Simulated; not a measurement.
# Where Sr sits on Mg(0001)

Sr atoms on one face of a Mg(0001) slab of four planes, one for every nine atoms of the outermost plane. The atoms were relaxed with RPBE. Deeper planes are drawn paler.

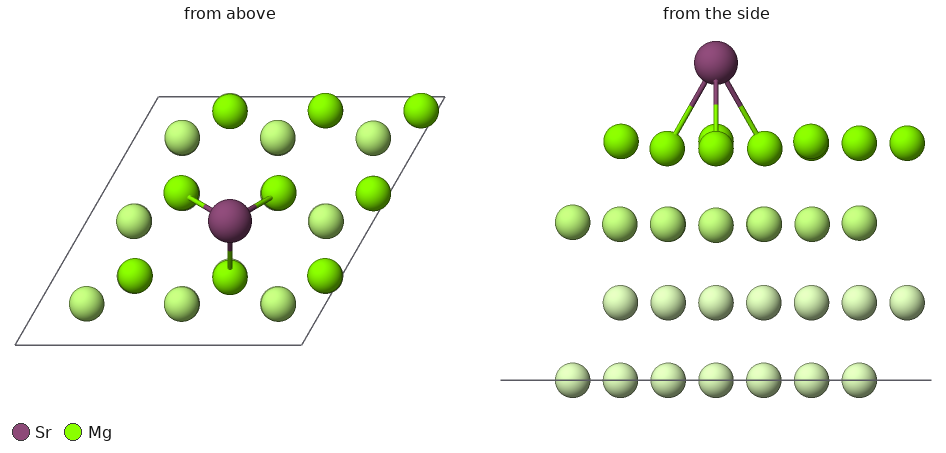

Each Sr sits in a hollow between three atoms, 2.74 Å above the outermost plane of Mg, with Sr–Mg distances of 3.45 Å. An atom of the second plane lies straight below, which makes it the hcp hollow. Whether another site would be lower in energy isn't told by this run.

The run (relaxation of atoms, RPBE, SrMg36, 37 atoms, k-mesh 4×4×1, cutoff 420 eV) took 5 min on 4 threads of Arm Neoverse V2, shared host.
